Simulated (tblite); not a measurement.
# Geometry relaxation of Si₄H₇O₄ (part 1 of 2)

- system: Si₄H₇O₄, multiplicity 2
- method: GFN2-xTB geometry optimisation, gas phase (tblite 0.8.0)

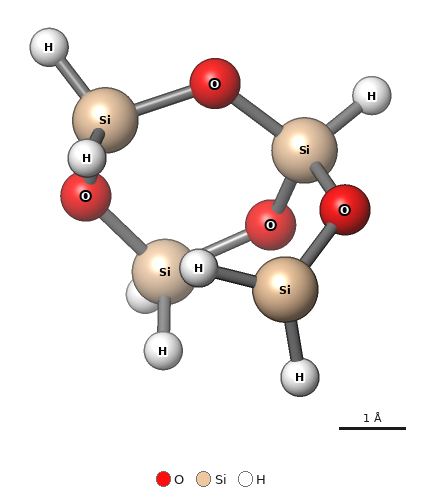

Fig. 1: The starting structure (ball-and-stick view, seen at a tilt). Bond lengths as drawn: H–Si 1.41 to 1.45 Å and O–Si 1.75 to 1.79 Å.

The input:
```
{"job": {"kind": "relax", "xc": "GFN2-xTB", "basis": "xTB"}, "charge": 0, "multiplicity": 2}
O      0.476166     1.298394     1.319601
Si     2.013913     0.421677     1.349239
O      1.721962    -1.309277     1.383747
Si     0.358501    -2.119419     0.567849
O     -1.045879    -1.039930     0.559102
Si    -0.974564     0.717525     0.480187
O     -0.937868     1.225012    -1.232266
Si     0.245113     0.672714    -2.393964
H      2.798386     0.766683     0.230510
H      2.725305     0.795657     2.517130
H      0.053788    -3.330717     1.230157
H      0.720323    -2.408568    -0.809567
H     -2.124793     1.264576     1.127728
H      1.604189     0.726313    -2.010047
H     -0.142830    -0.436896    -3.189305
```

The first line tells a small driver script what to run in tblite; the rest is the geometry in Å.

Hardware: 1 CPU thread, shared host.

Launch command:
```bash
OMP_NUM_THREADS=1 python <driver script> task.json out
```

Output:
```
step      E/eV     max force
  0    -736.40133    3.580
  1    -737.32405    2.716
  2    -738.19066    1.592
  3    -738.33489    1.004
  4    -738.50185    0.891
  5    -738.53414    0.568
  6    -738.62419    0.559
  7    -738.65487    0.472
  8    -738.69565    0.322
  9    -738.70713    0.226
 10    -738.71480    0.205
 11    -738.72322    0.218
 12    -738.73376    0.196
 13    -738.74214    0.194
 14    -738.74688    0.132
 15    -738.74933    0.127
 16    -738.75183    0.144
 17    -738.75562    0.170
 18    -738.75979    0.197
 19    -738.76329    0.165
 20    -738.76674    0.216
 21    -738.77213    0.241
 22    -738.77984    0.272
 23    -738.78782    0.261
 24    -738.79375    0.161
 25    -738.79686    0.131
 26    -738.79872    0.139
 27    -738.80095    0.134
 28    -738.80312    0.128
 29    -738.80476    0.110
 30    -738.80585    0.069
 31    -738.80671    0.071
 32    -738.80745    0.079
 33    -738.80817    0.061
 34    -738.80873    0.053
 35    -738.80905    0.033
 36    -738.80923    0.031
 37    -738.80939    0.032
 38    -738.80953    0.024
 39    -738.80964    0.020
 40    -738.80977    0.025
 41    -738.80991    0.033
 42    -738.81003    0.028
 43    -738.81011    0.021
 44    -738.81015    0.019
 45    -738.81018    0.014
 46    -738.81022    0.020
 47    -738.81026    0.018
 48    -738.81028    0.010
 49    -738.81030    0.010
 50    -738.81031    0.010
 51    -738.81033    0.010
 52    -738.81036    0.016
 53    -738.81040    0.022
 54    -738.81045    0.021
 55    -738.81049    0.012
 56    -738.81051    0.012
 57    -738.81053    0.012
 58    -738.81056    0.020
 59    -738.81061    0.024
 60    -738.81066    0.019
 61    -738.81069    0.008
 62    -738.81070    0.008
 63    -738.81071    0.009
 64    -738.81073    0.013
 65    -738.81075    0.015
 66    -738.81077    0.009
 67    -738.81078    0.006
```

Trajectory as extended XYZ (Å, eV, eV/Å), 35 frames, from step=0 to step=67:
```
15
Properties=species:S:1:pos:R:3:forces:R:3 step=0 energy=-736.40133
O     0.4762    1.2984    1.3196    0.0400  -2.5940  -1.5340
Si    2.0139    0.4217    1.3492   -3.2910  -1.3700   0.3270
O     1.7220   -1.3093    1.3837   -1.9400   1.4000  -1.4920
Si    0.3585   -2.1194    0.5678    0.0870   3.3170   0.6860
O    -1.0459   -1.0399    0.5591    2.5980   1.0860  -0.1070
Si   -0.9746    0.7175    0.4802    2.1490  -0.8470  -1.3200
O    -0.9379    1.2250   -1.2323    1.7830  -1.9970   1.7540
Si    0.2451    0.6727   -2.3940   -2.1040   1.7030   1.0640
H     2.7984    0.7667    0.2305    0.3930   0.1330  -1.0980
H     2.7253    0.7957    2.5171    0.0090   0.0360   0.8700
H     0.0538   -3.3307    1.2302   -0.2660  -0.4100   0.7520
H     0.7203   -2.4086   -0.8096    0.1190   0.2530  -0.1680
H    -2.1248    1.2646    1.1277   -0.0040   0.0050  -0.0050
H     1.6042    0.7263   -2.0100    0.7850  -0.0280   0.4310
H    -0.1428   -0.4369   -3.1893   -0.3600  -0.6870  -0.1600
15
Properties=species:S:1:pos:R:3:forces:R:3 step=2 energy=-738.19066
O     0.4729    1.1632    1.2378   -0.3850  -0.2460  -0.4220
Si    1.8871    0.3723    1.3551    1.4510   0.6380  -0.1530
O     1.6175   -1.2374    1.3086   -0.1290   0.2780  -0.0150
Si    0.3596   -1.9878    0.6013   -0.0920  -1.4540  -0.6250
O    -0.9110   -0.9776    0.5526    0.1170   0.7210  -0.1130
Si   -0.8854    0.6809    0.4274   -0.5070  -0.2630   0.9910
O    -0.8518    1.1222   -1.1286    0.2060  -0.4140   0.4980
Si    0.1650    0.7452   -2.3545    0.7340  -0.1480  -0.7700
H     2.7980    0.7641    0.1996   -0.7020  -0.3450   0.4280
H     2.7088    0.7892    2.5441   -0.9570  -0.4330  -0.3640
H     0.0461   -3.3207    1.2571    0.0830   1.2290   0.0030
H     0.7241   -2.3898   -0.8067   -0.0650   0.4860   0.5460
H    -2.1021    1.2541    1.1146    1.0460  -0.4930  -0.5750
H     1.6209    0.7239   -1.9934   -0.7040   0.0180  -0.0280
H    -0.1581   -0.4581   -3.1847   -0.0950   0.4250   0.5980
15
Properties=species:S:1:pos:R:3:forces:R:3 step=4 energy=-738.50185
O     0.4690    1.1297    1.2086    0.5730   0.3280   0.2590
Si    1.9204    0.3925    1.3453   -0.2360  -0.1710  -0.3000
O     1.5923   -1.2134    1.2924    0.0470  -0.0320  -0.0810
Si    0.3547   -2.0185    0.5777    0.1330   0.4070   0.0680
O    -0.8790   -0.9506    0.5466   -0.1640  -0.8760   0.0030
Si   -0.8914    0.6632    0.4610    0.3000  -0.0380  -0.2330
O    -0.8187    1.0801   -1.0968    0.3110  -0.2050  -0.3470
Si    0.1778    0.7567   -2.3770   -0.0700   0.1310   0.1220
H     2.7656    0.7476    0.2090   -0.0930  -0.0610  -0.1840
H     2.6570    0.7666    2.5375   -0.4270  -0.1520   0.2630
H     0.0463   -3.2599    1.2682   -0.1240   0.3430   0.3530
H     0.7231   -2.3617   -0.7840    0.1110   0.1510  -0.2750
H    -2.0490    1.2287    1.0861   -0.0560   0.0080   0.0740
H     1.5919    0.7252   -1.9908   -0.1450   0.0490   0.0090
H    -0.1680   -0.4425   -3.1539   -0.1610   0.1170   0.2680
15
Properties=species:S:1:pos:R:3:forces:R:3 step=6 energy=-738.62419
O     0.5005    1.1429    1.2104   -0.3900   0.2530  -0.0870
Si    1.9221    0.3833    1.3199    0.0920  -0.0270   0.2720
O     1.5872   -1.2040    1.2778    0.3950  -0.2160   0.0800
Si    0.3695   -2.0050    0.5703    0.1020  -0.1650  -0.1900
O    -0.8855   -0.9930    0.5433   -0.4250   0.3640   0.0060
Si   -0.8587    0.6408    0.4580    0.1410  -0.2550   0.0920
O    -0.7799    1.0416   -1.1001   -0.1670   0.0300   0.2130
Si    0.1807    0.7736   -2.3843   -0.0020   0.1330  -0.2760
H     2.7441    0.7347    0.1928    0.2130   0.0380  -0.4410
H     2.5911    0.7407    2.5574   -0.2960  -0.1400   0.1580
H     0.0350   -3.1993    1.3073   -0.0870   0.0810   0.3520
H     0.7334   -2.3339   -0.7981    0.1250   0.0790  -0.2080
H    -2.0275    1.2167    1.0786    0.1650  -0.1030  -0.0310
H     1.5683    0.7305   -1.9880    0.3420   0.0640   0.0590
H    -0.1887   -0.4257   -3.1152   -0.2080  -0.1360   0.0010
15
Properties=species:S:1:pos:R:3:forces:R:3 step=8 energy=-738.69565
O     0.5114    1.1667    1.2084   -0.2190  -0.1520  -0.1350
Si    1.9269    0.3794    1.3101   -0.0070   0.1130   0.0270
O     1.6064   -1.2113    1.2691    0.2020  -0.1450  -0.0550
Si    0.3826   -2.0004    0.5528   -0.1370  -0.0920  -0.0310
O    -0.9095   -1.0171    0.5417    0.1230   0.2930   0.0490
Si   -0.8287    0.6118    0.4612   -0.1400  -0.0040   0.0820
O    -0.7559    1.0107   -1.0928   -0.1230   0.1220   0.0060
Si    0.1838    0.7969   -2.4053   -0.0080   0.0510   0.0130
H     2.7367    0.7247    0.1546    0.1030  -0.0070  -0.1070
H     2.5153    0.7092    2.5858   -0.0900  -0.0660   0.1910
H     0.0203   -3.1399    1.3631   -0.0080   0.0180   0.1880
H     0.7503   -2.3047   -0.8230    0.0800   0.0260  -0.0820
H    -1.9963    1.1985    1.0695    0.1030  -0.0830   0.0190
H     1.5687    0.7395   -1.9829    0.2890   0.0820  -0.0440
H    -0.2203   -0.4201   -3.0821   -0.1670  -0.1570  -0.1230
15
Properties=species:S:1:pos:R:3:forces:R:3 step=10 energy=-738.71480
O     0.5062    1.1651    1.2022    0.0640  -0.1420  -0.0220
Si    1.9266    0.3821    1.3085    0.0140  -0.0490  -0.0630
O     1.6203   -1.2195    1.2626    0.0220   0.0170  -0.1560
Si    0.3809   -2.0018    0.5478    0.0420  -0.0130   0.0560
O    -0.9089   -1.0125    0.5440    0.1670  -0.0330   0.0490
Si   -0.8277    0.6063    0.4625   -0.1060   0.1260  -0.1220
O    -0.7556    1.0088   -1.0907   -0.0560   0.1220  -0.1190
Si    0.1842    0.8040   -2.4091    0.0650  -0.1420   0.0980
H     2.7399    0.7218    0.1400   -0.0060  -0.0280   0.1000
H     2.4906    0.6975    2.6029   -0.0940  -0.0580   0.0830
H     0.0159   -3.1236    1.3874    0.0090   0.0510   0.0930
H     0.7585   -2.2958   -0.8334    0.0150   0.0170   0.0380
H    -1.9848    1.1904    1.0693   -0.1010   0.0160   0.1160
H     1.5825    0.7463   -1.9846    0.0360   0.0780  -0.1240
H    -0.2367   -0.4254   -3.0792   -0.0730   0.0380  -0.0280
15
Properties=species:S:1:pos:R:3:forces:R:3 step=12 energy=-738.73376
O     0.5018    1.1502    1.1932    0.1530  -0.0050   0.0100
Si    1.9278    0.3800    1.3052    0.0480  -0.1330   0.0510
O     1.6381   -1.2273    1.2431   -0.0140   0.0890  -0.1390
Si    0.3829   -2.0062    0.5485    0.1590   0.0160   0.0440
O    -0.8942   -1.0041    0.5508    0.0190  -0.1180  -0.0270
Si   -0.8379    0.6128    0.4529    0.0230   0.0470  -0.0860
O    -0.7654    1.0228   -1.0986   -0.0110   0.0720  -0.1120
Si    0.1906    0.7960   -2.4042    0.0740  -0.1810   0.0030
H     2.7455    0.7180    0.1356   -0.0280  -0.0090   0.1740
H     2.4633    0.6827    2.6252   -0.1320  -0.0760  -0.1130
H     0.0134   -3.1089    1.4169    0.0290   0.0830   0.0060
H     0.7671   -2.2884   -0.8388   -0.0490  -0.0190   0.1320
H    -1.9860    1.1853    1.0812   -0.1570   0.0500   0.1080
H     1.6025    0.7598   -1.9983   -0.1340   0.0310  -0.1270
H    -0.2579   -0.4288   -3.0828    0.0200   0.1540   0.0770
15
Properties=species:S:1:pos:R:3:forces:R:3 step=14 energy=-738.74688
O     0.5063    1.1383    1.1847    0.0210   0.0750  -0.0430
Si    1.9319    0.3726    1.3040   -0.0160  -0.0320   0.0750
O     1.6527   -1.2294    1.2196    0.0830  -0.0170  -0.0380
Si    0.3918   -2.0091    0.5503    0.0210   0.0350   0.0220
O    -0.8815   -1.0031    0.5537   -0.0670   0.0060  -0.0920
Si   -0.8427    0.6176    0.4431    0.0550  -0.0230   0.0250
O    -0.7711    1.0347   -1.1094    0.0100   0.0070   0.0250
Si    0.1993    0.7828   -2.4017   -0.0390   0.0020  -0.0400
H     2.7476    0.7136    0.1406    0.0520   0.0340   0.1170
H     2.4294    0.6644    2.6385   -0.0660  -0.0580  -0.0830
H     0.0127   -3.0877    1.4436    0.0470   0.0430  -0.0180
H     0.7720   -2.2820   -0.8368   -0.0500  -0.0830   0.0800
H    -1.9913    1.1818    1.0946   -0.0130  -0.0110   0.0000
H     1.6104    0.7725   -2.0158   -0.0610  -0.0160  -0.0690
H    -0.2757   -0.4232   -3.0790    0.0250   0.0370   0.0410
15
Properties=species:S:1:pos:R:3:forces:R:3 step=16 energy=-738.75183
O     0.5110    1.1402    1.1793   -0.0340   0.0400  -0.0470
Si    1.9321    0.3684    1.3060   -0.0460   0.0360  -0.0400
O     1.6622   -1.2309    1.2091    0.0710  -0.0620  -0.0040
Si    0.3960   -2.0069    0.5517   -0.0700   0.0320   0.0090
O    -0.8818   -1.0050    0.5482   -0.0100   0.0500  -0.0700
Si   -0.8397    0.6168    0.4417   -0.0170   0.0090   0.0300
O    -0.7698    1.0365   -1.1110    0.0090   0.0000   0.0620
Si    0.1993    0.7806   -2.4038   -0.0860   0.1160  -0.0060
H     2.7505    0.7139    0.1495    0.0900   0.0510   0.0720
H     2.4112    0.6537    2.6392    0.0080  -0.0230   0.0800
H     0.0151   -3.0750    1.4528    0.0390  -0.0040   0.0130
H     0.7706   -2.2843   -0.8316   -0.0290  -0.1040   0.0080
H    -1.9918    1.1789    1.0979    0.0650  -0.0440  -0.0420
H     1.6076    0.7755   -2.0256    0.0220  -0.0200  -0.0400
H    -0.2808   -0.4187   -3.0733   -0.0120  -0.0770  -0.0260
15
Properties=species:S:1:pos:R:3:forces:R:3 step=18 energy=-738.75979
O     0.5155    1.1459    1.1653   -0.0080  -0.0230   0.0090
Si    1.9282    0.3626    1.3080    0.0150   0.0540  -0.0880
O     1.6868   -1.2394    1.1883   -0.0790   0.0140   0.0000
Si    0.3983   -2.0004    0.5559   -0.0550  -0.0250  -0.0270
O    -0.8822   -1.0024    0.5324    0.0690   0.0080   0.0040
Si   -0.8377    0.6186    0.4399   -0.0610   0.0410  -0.0080
O    -0.7700    1.0441   -1.1098    0.0050   0.0210   0.0010
Si    0.1917    0.7847   -2.4075   -0.0640   0.1190  -0.0100
H     2.7668    0.7203    0.1733    0.1060   0.0700   0.0180
H     2.3806    0.6322    2.6484    0.0450   0.0050   0.1920
H     0.0234   -3.0552    1.4710    0.0080  -0.0410   0.0580
H     0.7650   -2.3001   -0.8210   -0.0180  -0.1120  -0.0620
H    -1.9901    1.1708    1.1024    0.0540  -0.0290  -0.0320
H     1.6064    0.7800   -2.0492    0.0010  -0.0150  -0.0220
H    -0.2912   -0.4180   -3.0674   -0.0190  -0.0860  -0.0330
15
Properties=species:S:1:pos:R:3:forces:R:3 step=20 energy=-738.76674
O     0.5176    1.1481    1.1522    0.0480  -0.0340   0.0580
Si    1.9262    0.3600    1.3089    0.1060   0.0350   0.0520
O     1.7040   -1.2453    1.1682   -0.1750   0.1260  -0.0060
Si    0.3976   -1.9975    0.5594    0.0320  -0.1020  -0.0600
O    -0.8770   -0.9955    0.5177    0.0430  -0.0430   0.0460
Si   -0.8409    0.6248    0.4367    0.0420  -0.0050  -0.0430
O    -0.7734    1.0571   -1.1093   -0.0080   0.0420  -0.0700
Si    0.1801    0.7928   -2.4114   -0.0070   0.0000  -0.0730
H     2.7918    0.7327    0.2007    0.0810   0.0710  -0.0060
H     2.3593    0.6135    2.6660   -0.0060  -0.0120   0.0750
H     0.0334   -3.0443    1.4883   -0.0180  -0.0230   0.0670
H     0.7567   -2.3263   -0.8125   -0.0240  -0.1000  -0.0740
H    -1.9893    1.1633    1.1066   -0.0350   0.0230   0.0160
H     1.6053    0.7829   -2.0748   -0.0890  -0.0030  -0.0130
H    -0.2997   -0.4225   -3.0664    0.0110   0.0250   0.0310
15
Properties=species:S:1:pos:R:3:forces:R:3 step=22 energy=-738.77984
O     0.5255    1.1488    1.1357    0.0730  -0.0070   0.0680
Si    1.9335    0.3621    1.3150    0.1370   0.0180   0.2330
O     1.7118   -1.2411    1.1355   -0.1310   0.1780  -0.0200
Si    0.3965   -2.0034    0.5589    0.0920  -0.1400  -0.0540
O    -0.8633   -0.9869    0.4952   -0.0440  -0.0560   0.0440
Si   -0.8418    0.6348    0.4288    0.1920  -0.0850  -0.0510
O    -0.7787    1.0824   -1.1133   -0.0260   0.0450  -0.0850
Si    0.1562    0.8105   -2.4266    0.0350  -0.1610  -0.1100
H     2.8449    0.7639    0.2507   -0.0050   0.0360   0.0230
H     2.3277    0.5823    2.7035   -0.0730  -0.0360  -0.1550
H     0.0500   -3.0310    1.5209   -0.0390   0.0350   0.0330
H     0.7375   -2.3868   -0.8049   -0.0240  -0.0600  -0.0420
H    -1.9892    1.1522    1.1122   -0.0690   0.0540   0.0310
H     1.5912    0.7852   -2.1192   -0.1320   0.0360   0.0100
H    -0.3101   -0.4292   -3.0625    0.0140   0.1420   0.0760
15
Properties=species:S:1:pos:R:3:forces:R:3 step=24 energy=-738.79375
O     0.5418    1.1507    1.1229    0.0200   0.0260   0.0330
Si    1.9496    0.3675    1.3288    0.0130   0.0040   0.1610
O     1.7090   -1.2249    1.0999    0.0210   0.0560  -0.0410
Si    0.3993   -2.0166    0.5528    0.0400  -0.0310   0.0100
O    -0.8507   -0.9865    0.4734   -0.0500  -0.0250   0.0100
Si   -0.8292    0.6375    0.4194    0.1300  -0.0640  -0.0290
O    -0.7788    1.1040   -1.1204   -0.0220   0.0200  -0.0140
Si    0.1317    0.8259   -2.4500   -0.0090  -0.1260  -0.0050
H     2.8969    0.7975    0.3030   -0.0650  -0.0030   0.0700
H     2.2845    0.5456    2.7388   -0.0280  -0.0130  -0.1550
H     0.0636   -3.0073    1.5607   -0.0380   0.0500  -0.0160
H     0.7167   -2.4513   -0.8018   -0.0060  -0.0290  -0.0040
H    -1.9847    1.1405    1.1149    0.0630   0.0110  -0.0430
H     1.5652    0.7896   -2.1627   -0.0110   0.0770   0.0350
H    -0.3231   -0.4283   -3.0498   -0.0570   0.0480  -0.0110
15
Properties=species:S:1:pos:R:3:forces:R:3 step=26 energy=-738.79872
O     0.5515    1.1533    1.1162   -0.0140   0.0150   0.0230
Si    1.9547    0.3670    1.3379   -0.0480   0.0000  -0.0230
O     1.7170   -1.2194    1.0776    0.0300  -0.0160  -0.0420
Si    0.4045   -2.0199    0.5513   -0.0100   0.0210   0.0190
O    -0.8478   -0.9904    0.4641    0.0230  -0.0090   0.0060
Si   -0.8167    0.6335    0.4140    0.0000  -0.0040  -0.0110
O    -0.7767    1.1101   -1.1235   -0.0120   0.0050   0.0160
Si    0.1237    0.8262   -2.4587   -0.0150  -0.0090   0.0450
H     2.9104    0.8066    0.3256   -0.0390   0.0060   0.0700
H     2.2511    0.5236    2.7490    0.0450   0.0150   0.0250
H     0.0658   -2.9830    1.5845   -0.0270   0.0210  -0.0280
H     0.7113   -2.4712   -0.8003    0.0010  -0.0340   0.0120
H    -1.9754    1.1330    1.1141    0.1180  -0.0080  -0.0720
H     1.5567    0.7989   -2.1805    0.0350   0.0700   0.0390
H    -0.3385   -0.4245   -3.0414   -0.0870  -0.0720  -0.0770
15
Properties=species:S:1:pos:R:3:forces:R:3 step=28 energy=-738.80312
O     0.5620    1.1563    1.1040   -0.0120   0.0070   0.0340
Si    1.9563    0.3641    1.3494   -0.0380  -0.0230  -0.0870
O     1.7358   -1.2157    1.0381   -0.0040  -0.0240  -0.0270
Si    0.4108   -2.0218    0.5527    0.0040   0.0180  -0.0340
O    -0.8387   -0.9907    0.4477    0.0530  -0.0170   0.0050
Si   -0.8038    0.6320    0.4045   -0.0310   0.0160  -0.0130
O    -0.7785    1.1255   -1.1266    0.0120  -0.0190  -0.0120
Si    0.1093    0.8258   -2.4669    0.0060   0.0060  -0.0020
H     2.9343    0.8234    0.3717   -0.0080   0.0200   0.0390
H     2.2081    0.4914    2.7685    0.0700   0.0210   0.1050
H     0.0712   -2.9501    1.6159   -0.0250  -0.0080  -0.0160
H     0.7006   -2.5092   -0.7914    0.0020  -0.0200   0.0450
H    -1.9580    1.1220    1.1113    0.0390   0.0290  -0.0250
H     1.5486    0.8172   -2.2105   -0.0150   0.0460   0.0390
H    -0.3662   -0.4266   -3.0383   -0.0550  -0.0530  -0.0520
15
Properties=species:S:1:pos:R:3:forces:R:3 step=30 energy=-738.80585
O     0.5658    1.1587    1.1019   -0.0180  -0.0010   0.0210
Si    1.9555    0.3627    1.3560   -0.0020  -0.0120   0.0030
O     1.7416   -1.2118    1.0161    0.0230  -0.0260  -0.0100
Si    0.4136   -2.0241    0.5521    0.0090  -0.0090  -0.0290
O    -0.8305   -0.9898    0.4385    0.0130   0.0120  -0.0130
Si   -0.7972    0.6329    0.3978   -0.0040   0.0060  -0.0020
O    -0.7814    1.1362   -1.1295    0.0330  -0.0490  -0.0260
Si    0.0989    0.8232   -2.4720    0.0030  -0.0210  -0.0640
H     2.9494    0.8381    0.4062    0.0120   0.0240  -0.0090
H     2.1995    0.4790    2.7810    0.0360   0.0010   0.0460
H     0.0732   -2.9399    1.6251   -0.0240  -0.0120   0.0060
H     0.6915   -2.5401   -0.7823    0.0170  -0.0080   0.0190
H    -1.9467    1.1205    1.1063   -0.0370   0.0540   0.0200
H     1.5405    0.8301   -2.2232   -0.0440   0.0250   0.0360
H    -0.3820   -0.4319   -3.0441   -0.0150   0.0150   0.0020
15
Properties=species:S:1:pos:R:3:forces:R:3 step=32 energy=-738.80745
O     0.5625    1.1598    1.1098   -0.0060  -0.0270   0.0030
Si    1.9540    0.3635    1.3573    0.0220   0.0050   0.0750
O     1.7379   -1.2117    1.0187    0.0440  -0.0070  -0.0020
Si    0.4131   -2.0260    0.5494   -0.0060  -0.0130   0.0380
O    -0.8291   -0.9896    0.4399   -0.0120   0.0290  -0.0260
Si   -0.7969    0.6335    0.3970   -0.0110   0.0140   0.0120
O    -0.7807    1.1329   -1.1319    0.0320  -0.0550  -0.0080
Si    0.0981    0.8190   -2.4755   -0.0100  -0.0140  -0.0520
H     2.9478    0.8423    0.4084   -0.0010   0.0130  -0.0190
H     2.2175    0.4864    2.7827   -0.0060  -0.0190  -0.0380
H     0.0687   -2.9489    1.6165   -0.0160   0.0070   0.0010
H     0.6918   -2.5454   -0.7809    0.0280  -0.0090  -0.0280
H    -1.9458    1.1285    1.1029   -0.0280   0.0380   0.0100
H     1.5363    0.8344   -2.2130   -0.0270   0.0130   0.0200
H    -0.3833   -0.4348   -3.0511   -0.0040   0.0230   0.0120
```

Cost: the GFN2-xTB geometry optimisation behind this (15 atoms in its input) took 4.4 s of wall time on one thread of Arm Neoverse V2. The machine was shared with other jobs, which can slow a run.
